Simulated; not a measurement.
Run report: PF$_{4}$, geometry relaxation

- system: PF$_{4}$, multiplicity 2
- method: r2SCAN/def2-SVP, UKS

Figures and captions count atoms from 1; the log counts them from 0 in places.

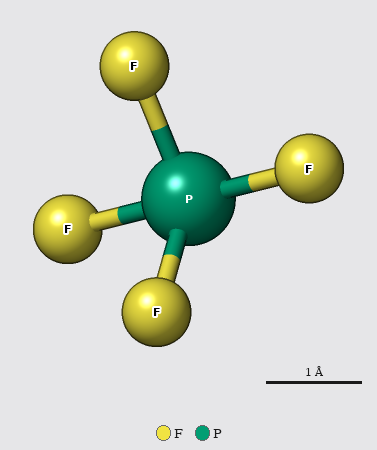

Figure 1. The structure as given in the input (ball-and-stick view, seen at a tilt). Bond lengths as drawn: F–P 1.54 to 1.58 Å.

Input file
```yaml
crystal:
  periodic: [false, false, false]
  atoms:
    - {symbol: F, position_ang: [-0.029730, -1.188600, 0.981750]}
    - {symbol: P, position_ang: [0.000000, 0.000000, -0.000000]}
    - {symbol: F, position_ang: [0.153700, -1.003060, -1.209740]}
    - {symbol: F, position_ang: [1.343610, 0.657350, -0.374340]}
    - {symbol: F, position_ang: [-0.153690, 1.003060, 1.209740]}
basis:
  gaussian: {orbitals: def2-SVP}
magnetization: {spin_polarized: true, initial_magnetization: 1}
hamiltonian: {xc: r2scan}
relax: {}
```

Command:
```bash
dft run job.yaml --threads 1 --pin off --max-ram 3480MiB --events-out events.jsonl --progress --plain --runs-dir runs
```

Output
```
The last accepted step is kept in runs//last_step.txt (removed where the run ends without a failure and the disk answers)
Functional definition: r2SCAN
  name "r2SCAN"
  parameter k0 = 0.174
  parameter k1 = 0.065
  parameter a1 = 4.9479
  exchange = r2scan_x(k0 = k0, k1 = k1, a1 = a1)
  correlation = r2scan_c
799 factors; their error is unknown
mean field evaluation 1: about -20136.3080 eV, gradient 3.7e1 eV
mean field evaluation 2: about -20128.9443 eV, gradient 6.2e1 eV
mean field evaluation 4: about -20140.5115 eV, gradient 2.6e0 eV
mean field evaluation 8: about -20140.4936 eV, gradient 1.7e-2 eV
mean field evaluation 16: about -20140.4936 eV, gradient 1.5e-5 eV
mean field -20140.49360843 eV, -740.1494883931 hartree, gradient 1.5e-5 eV, S^2 0.752559; 0 other end points of the search recorded, 0 dependent functions left out
the calculation of the forces begins
reference -20140.49361305 eV, -740.1494885627 hartree; 26, 25 occupied and 48, 49 virtual orbitals, 799 factors
relax step   1: F+E_penalty+E_count = -20140.49360843 eV  Δ(F+E_penalty+E_count) = +0.000e0 eV  max|allowed force component| = 2.165e0 eV/Å  Δτ_max = 0.0000 Å  (30 SCF iters, accepted)
these checks for a lower state are left out or cut short: starts, cluster_reference, orbital_swaps, neighbouring_geometries, increment
799 factors; their error is unknown
mean field -20140.67900837 eV, -740.1563017151 hartree, gradient 6.3e-5 eV, S^2 0.752797; 0 other end points of the search recorded, 0 dependent functions left out
the calculation of the forces begins
reference -20140.67901294 eV, -740.1563018831 hartree; 26, 25 occupied and 48, 49 virtual orbitals, 799 factors
relax step   2: F+E_penalty+E_count = -20140.67900837 eV  Δ(F+E_penalty+E_count) = -1.854e-1 eV  max|allowed force component| = 1.253e0 eV/Å  Δτ_max = 0.0363 Å  (30 SCF iters, accepted)
these checks for a lower state are left out or cut short: starts, cluster_reference, orbital_swaps, neighbouring_geometries, increment
799 factors; their error is unknown
mean field -20140.95897976 eV, -740.1665904738 hartree, gradient 7.4e-5 eV, S^2 0.753663; 0 other end points of the search recorded, 0 dependent functions left out
the calculation of the forces begins
reference -20140.95898436 eV, -740.1665906429 hartree; 26, 25 occupied and 48, 49 virtual orbitals, 799 factors
relax step   3: F+E_penalty+E_count = -20140.95897976 eV  Δ(F+E_penalty+E_count) = -2.800e-1 eV  max|allowed force component| = 1.167e-1 eV/Å  Δτ_max = 0.2000 Å  (34 SCF iters, accepted)
these checks for a lower state are left out or cut short: starts, cluster_reference, orbital_swaps, neighbouring_geometries, increment
799 factors; their error is unknown
mean field evaluation 32: about -20140.9602 eV, gradient 4.3e-2 eV
mean field -20140.96021903 eV, -740.1666360162 hartree, gradient 7.6e-5 eV, S^2 0.753728; 0 other end points of the search recorded, 0 dependent functions left out
the calculation of the forces begins
reference -20140.96022363 eV, -740.1666361852 hartree; 26, 25 occupied and 48, 49 virtual orbitals, 799 factors
relax step   4: F+E_penalty+E_count = -20140.96021903 eV  Δ(F+E_penalty+E_count) = -1.239e-3 eV  max|allowed force component| = 5.411e-2 eV/Å  Δτ_max = 0.0119 Å  (30 SCF iters, accepted)
these checks for a lower state are left out or cut short: starts, cluster_reference, orbital_swaps, neighbouring_geometries, increment
799 factors; their error is unknown
mean field -20140.96024153 eV, -740.1666368431 hartree, gradient 2.1e-5 eV, S^2 0.753731; 0 other end points of the search recorded, 0 dependent functions left out
the calculation of the forces begins
reference -20140.96024612 eV, -740.1666370118 hartree; 26, 25 occupied and 48, 49 virtual orbitals, 799 factors
relax step   5: F+E_penalty+E_count = -20140.96024153 eV  Δ(F+E_penalty+E_count) = -2.250e-5 eV  max|allowed force component| = 2.754e-2 eV/Å  Δτ_max = 0.0034 Å  (28 SCF iters, accepted)
these checks for a lower state are left out or cut short: starts, cluster_reference, orbital_swaps, neighbouring_geometries, increment
799 factors; their error is unknown
mean field -20140.96028972 eV, -740.1666386141 hartree, gradient 2.3e-5 eV, S^2 0.753724; 0 other end points of the search recorded, 0 dependent functions left out
the calculation of the forces begins
reference -20140.96029432 eV, -740.1666387830 hartree; 26, 25 occupied and 48, 49 virtual orbitals, 799 factors
relax step   6: F+E_penalty+E_count = -20140.96028972 eV  Δ(F+E_penalty+E_count) = -4.819e-5 eV  max|allowed force component| = 1.070e-2 eV/Å  Δτ_max = 0.0018 Å  (26 SCF iters, accepted)
these checks for a lower state are left out or cut short: starts, cluster_reference, orbital_swaps, neighbouring_geometries, increment
799 factors; their error is unknown
mean field -20140.96029656 eV, -740.1666388654 hartree, gradient 3.9e-5 eV, S^2 0.753726; 0 other end points of the search recorded, 0 dependent functions left out
the calculation of the forces begins
reference -20140.96030116 eV, -740.1666390343 hartree; 26, 25 occupied and 48, 49 virtual orbitals, 799 factors
relax step   7: F+E_penalty+E_count = -20140.96029656 eV  Δ(F+E_penalty+E_count) = -6.839e-6 eV  max|allowed force component| = 1.995e-3 eV/Å  Δτ_max = 0.0005 Å  (24 SCF iters, accepted)
799 factors; their error is unknown
mean field evaluation 64: about -20140.9603 eV, gradient 2.1e-2 eV
```

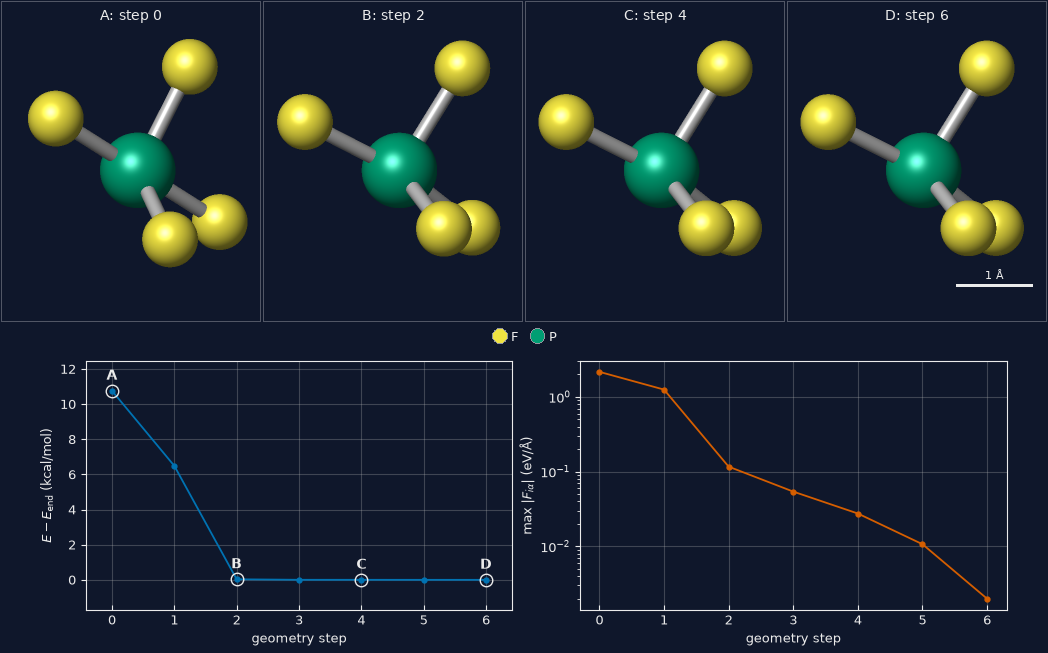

Figure 2. Frames of the relaxation (ball-and-stick view, seen at a tilt) above the curves, on which the letters mark them (the first geometry is step 0 here and step 1 in the log).

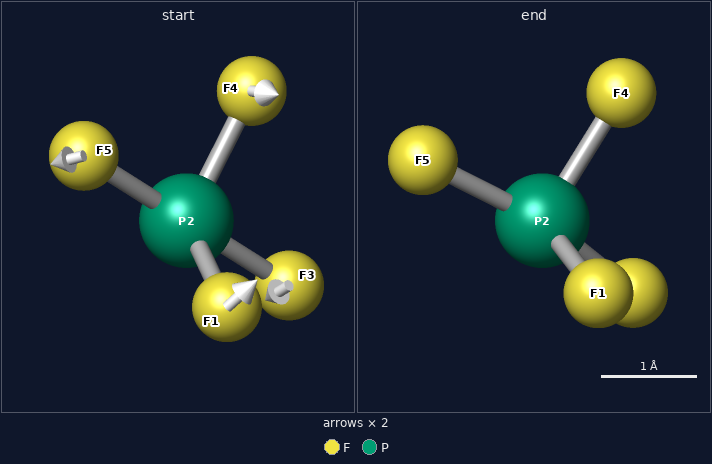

Figure 3. Before (left) and after (right) the relaxation, at one scale (ball-and-stick view, seen at a tilt). The white arrows give the displacements, magnified 2 times. Over 6 geometry steps the energy falls by 10.8 kcal/mol. Largest force component: 2.2 eV/Å at the start, 0.002 eV/Å at the end. The largest moves after the best rigid fit, 0.23 Å, are those of F1 and F4. P stays in place. Among the contacts that change: P2–F3 1.579 → 1.629 Å, F1–P2 1.542 → 1.581 Å. Among the angles that change: F1–P2–F4 120.0° → 102.9°, F3–P2–F5 180.0° → 165.2°, F1–P2–F3 90.0° → 94.6°. (Atoms are counted from 1 in the order of the input.)

```
mean field -20140.96029656 eV, -740.1666388654 hartree, gradient 3.9e-5 eV, S^2 0.753726; 1 other end points of the search recorded, 0 dependent functions left out
the calculation of the forces begins
reference -20140.96030116 eV, -740.1666390343 hartree; 26, 25 occupied and 48, 49 virtual orbitals, 799 factors
Total energy: -20140.96030116 eV, -740.1666390343 hartree
Atom 0 at     0.201814    -1.193567     1.015285 Å, force    -0.000866     0.001107    -0.001028 eV/Å
Atom 1 at    -0.001579     0.000642    -0.000733 Å, force     0.001995    -0.000807     0.000923 eV/Å
Atom 2 at    -0.022786    -0.953498    -1.321006 Å, force     0.000289    -0.000045     0.000231 eV/Å
Atom 3 at     1.473738     0.516072    -0.240666 Å, force    -0.001731    -0.000056    -0.000173 eV/Å
Atom 4 at    -0.337297     1.099102     1.154530 Å, force     0.000313    -0.000198     0.000047 eV/Å
Dipole moment:    -0.145543     0.058850    -0.067286 e Å
```

Trajectory as extended XYZ (Å, eV, eV/Å), 7 frames, from step=1 to step=7
```
5
Properties=species:S:1:pos:R:3:forces:R:3 step=1 energy=-20140.49361
F    -0.0297   -1.1886    0.9818    0.4603  -1.6772   1.4491
P     0.0000    0.0000    0.0000   -1.4175   0.5736  -0.6557
F     0.1537   -1.0031   -1.2097   -0.4192  -0.9625  -1.7347
F     1.3436    0.6573   -0.3743    2.1653   0.6151  -0.2349
F    -0.1537    1.0031    1.2097   -0.7890   1.4510   1.1762
5
Properties=species:S:1:pos:R:3:forces:R:3 step=2 energy=-20140.67901
F    -0.0057   -1.2026    0.9964    0.5067  -0.8575   0.7754
P     0.0001    0.0000    0.0000   -0.8086   0.3272  -0.3741
F     0.1290   -1.0042   -1.2363   -0.3720  -0.4829  -1.0341
F     1.3725    0.6499   -0.3645    1.2529   0.1458   0.0383
F    -0.1820    1.0257    1.2118   -0.5789   0.8674   0.5945
5
Properties=species:S:1:pos:R:3:forces:R:3 step=3 energy=-20140.95898
F     0.1933   -1.1937    1.0143    0.0096   0.0055  -0.0034
P    -0.0049    0.0020   -0.0023    0.1073  -0.0434   0.0496
F    -0.0149   -0.9549   -1.3150   -0.0465  -0.0511  -0.1167
F     1.4693    0.5214   -0.2457   -0.0011  -0.0090   0.0073
F    -0.3288    1.0939    1.1561   -0.0693   0.0980   0.0631
5
Properties=species:S:1:pos:R:3:forces:R:3 step=4 energy=-20140.96022
F     0.2035   -1.1933    1.0153    0.0036  -0.0204   0.0174
P    -0.0004    0.0002   -0.0002   -0.0541   0.0219  -0.0250
F    -0.0246   -0.9525   -1.3215    0.0133  -0.0097   0.0003
F     1.4743    0.5149   -0.2396    0.0253   0.0088  -0.0041
F    -0.3390    1.0995    1.1534    0.0119  -0.0005   0.0114
5
Properties=species:S:1:pos:R:3:forces:R:3 step=5 energy=-20140.96024
F     0.2015   -1.1931    1.0149   -0.0059  -0.0034   0.0021
P    -0.0023    0.0009   -0.0010    0.0171  -0.0069   0.0079
F    -0.0218   -0.9546   -1.3216   -0.0091   0.0230   0.0220
F     1.4731    0.5160   -0.2407    0.0007   0.0055  -0.0044
F    -0.3366    1.0996    1.1559   -0.0028  -0.0181  -0.0275
5
Properties=species:S:1:pos:R:3:forces:R:3 step=6 energy=-20140.96029
F     0.2014   -1.1939    1.0155    0.0044   0.0028  -0.0018
P    -0.0012    0.0005   -0.0005   -0.0107   0.0043  -0.0049
F    -0.0229   -0.9533   -1.3209    0.0040  -0.0044  -0.0020
F     1.4739    0.5165   -0.2410   -0.0009  -0.0042   0.0034
F    -0.3374    1.0990    1.1543    0.0031   0.0016   0.0053
5
Properties=species:S:1:pos:R:3:forces:R:3 step=7 energy=-20140.96030
F     0.2018   -1.1936    1.0153   -0.0009   0.0011  -0.0010
P    -0.0016    0.0006   -0.0007    0.0020  -0.0008   0.0009
F    -0.0228   -0.9535   -1.3210    0.0003   0.0000   0.0002
F     1.4737    0.5161   -0.2407   -0.0017  -0.0001  -0.0002
F    -0.3373    1.0991    1.1545    0.0003  -0.0002   0.0000
```

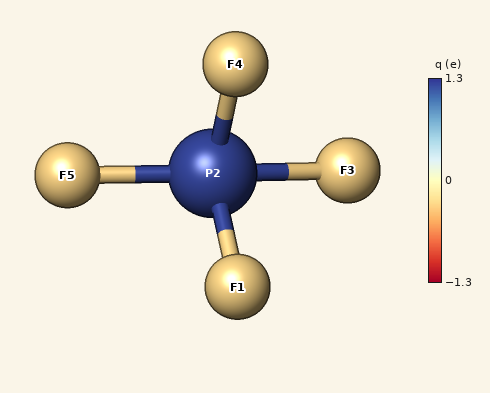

Figure 4. Mulliken charges, as the colour of each atom (ball-and-stick view, seen at a tilt; atoms are numbered from 1 in the order of the input). By element: F −0.31 to −0.30 and P +1.22 e.

Summary

| quantity | value |
| --- | --- |
| outcome | converged |
| total energy | −740.166639 hartree |
| basis functions | 74 |
| largest force | 0.002 eV/Å |
| ⟨S²⟩ | 0.754 |
| SCF solution under orbital rotations | stable |
| dipole moment | 0.82 D |
| hardware | 1 thread of Arm Neoverse V1, 112 GiB of memory available, shared host |
| wall time | 58 s |
| peak memory | 0.18 GiB |
